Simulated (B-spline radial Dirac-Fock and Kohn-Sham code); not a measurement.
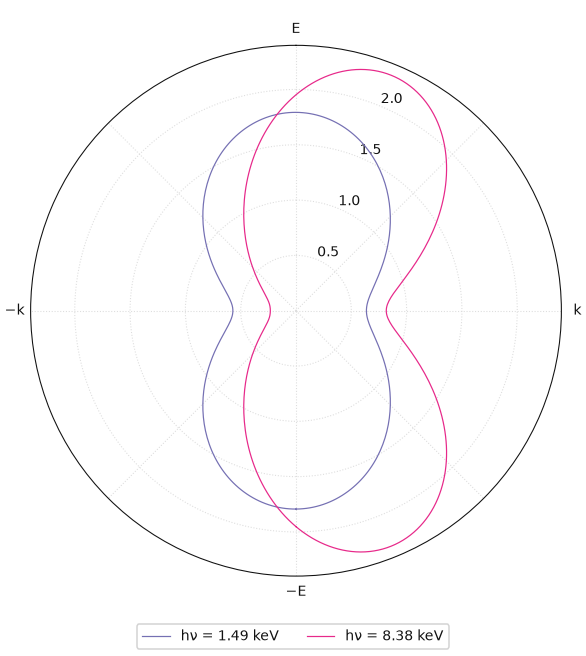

Angular distribution of photoelectrons from N6 (4f5/2) in the plane of the polarisation E (up) and the photon direction k (right), relative to an isotropic one. Species: the einsteinium atom. Level of theory: a Dirac–Hartree–Slater potential; 1 + βP₂(cos θ) + (δ + γ cos²θ) sin θ cos φ with E1 and E1–E2 terms; calculated with a radial B-spline solver. Open shells are averaged over j.

Q: Is the pattern at 8.38 keV symmetric between forward and backward?

A: No: 45° forward of E it is 3.5 times the value 45° backward, from the non-dipole terms.

Q: What are β, γ and δ at 8.38 keV?

A: β = 0.952, γ = 1.350, δ = 0.292.
